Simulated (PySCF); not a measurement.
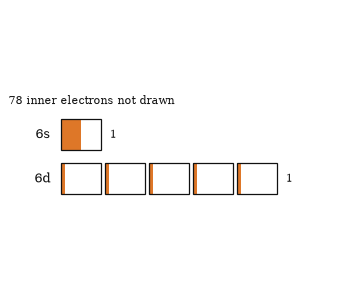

**Figure 1.** The outer shells of the nominal configuration: a box for each of the 2l + 1 orbitals, shaded by the share of the shell that is filled, with the electron count at the right.

Atomic calculation, with input and output: Pb²⁺

- system: Pb²⁺, configuration 1s2 2s2 2p6 3s2 3p6 3d10 4s2 4p6 4d10 4f14 5s2 5p6 5d10 6s1 6d1, multiplicity 3.
- method: unrestricted r2SCAN, aug-cc-pwCVDZ-PP with ECP60, scalar-relativistic core potential (PySCF)

Results in brief:

| quantity | value |
| --- | --- |
| outcome | converged |
| total energy (valence electrons, under a core potential) | −191.449772 hartree |
| ⟨S²⟩ | 2.001 |
| ⟨L²⟩ | 6.00 |
| SCF iterations | 6 |
| hardware | 1 CPU thread, shared host |
| CPU time | 0.72 s (integrals apart) |

Notes:

The driver held the occupations shell by shell, and empty p levels lie below the filled 6d. This is not the ground configuration of the species.

The input:
```python
from pyscf import gto, scf, dft, mp, cc
mol = gto.M(atom="Pb 0 0 0", charge=2, spin=2, symmetry="D2h",
            basis="aug-cc-pwCVDZ-PP",
            ecp="aug-cc-pwCVDZ-PP")
mf = dft.UKS(mol, xc="R2SCAN")
mf.irrep_nelec = {'Ag': (4, 3), 'B1g': (2, 1), 'B2g': (1, 1), 'B3g': (1, 1), 'B1u': (1, 1), 'B2u': (1, 1), 'B3u': (1, 1)}
mf.kernel()
```

The script is an equivalent of what the driver set up; the driver started from orbitals of its own, so the log can be shorter than this script's would be, and it computed the properties (radii, ⟨L²⟩, response) afterwards. It held the occupations shell by shell, which the script's counts by irreducible representation don't always enforce.

Log (extracts):
```
damping factor = 0
level_shift factor = 0
DIIS = <class 'pyscf.scf.diis.CDIIS'>
diis_start_cycle = 1
diis_space = 10
diis_damp = 0
SCF conv_tol = 1e-09
SCF conv_tol_grad = None
number electrons alpha = 11  beta = 9
XC functionals = R2SCAN
    J. W. Furness, A. D. Kaplan, J. Ning, J. P. Perdew, and J. Sun.,  J. Phys. Chem. Lett. 11, 8208-8215 (2020)
    J. W. Furness, A. D. Kaplan, J. Ning, J. P. Perdew, and J. Sun.,  J. Phys. Chem. Lett. 11, 9248-9248 (2020)
    J. W. Furness, A. D. Kaplan, J. Ning, J. P. Perdew, and J. Sun.,  J. Phys. Chem. Lett. 11, 8208-8215 (2020)
    J. W. Furness, A. D. Kaplan, J. Ning, J. P. Perdew, and J. Sun.,  J. Phys. Chem. Lett. 11, 9248-9248 (2020)
cycle= 1 E= -191.44975523954  delta_E= -0.00711  |g|= 0.00388  |ddm|= 0.781
cycle= 2 E= -191.44977076586  delta_E= -1.55e-05  |g|= 0.00155  |ddm|= 0.0146
cycle= 3 E= -191.449771600485  delta_E= -8.35e-07  |g|= 0.000587  |ddm|= 0.00418
cycle= 4 E= -191.449771728114  delta_E= -1.28e-07  |g|= 2.64e-05  |ddm|= 0.00205
cycle= 5 E= -191.449771729251  delta_E= -1.14e-09  |g|= 2.17e-06  |ddm|= 0.000228
cycle= 6 E= -191.449771729254  delta_E= -2.1e-12  |g|= 2.02e-07  |ddm|= 9.72e-06
converged SCF energy = -191.449771729254  <S^2> = 2.0009825  2S+1 = 3.0006549
```

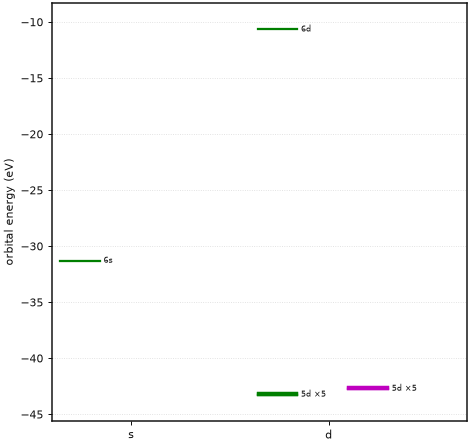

**Figure 2.** Orbital energies of the mean field, from the top down to −43.3 eV, by angular momentum, α spin at the left of each column and β at the right; ×n counts the orbitals under one label. Empty levels that the record names by l alone aren't drawn. The highest filled orbital is 6d α at −10.6 eV, the lowest empty one s β at −29.4 eV.
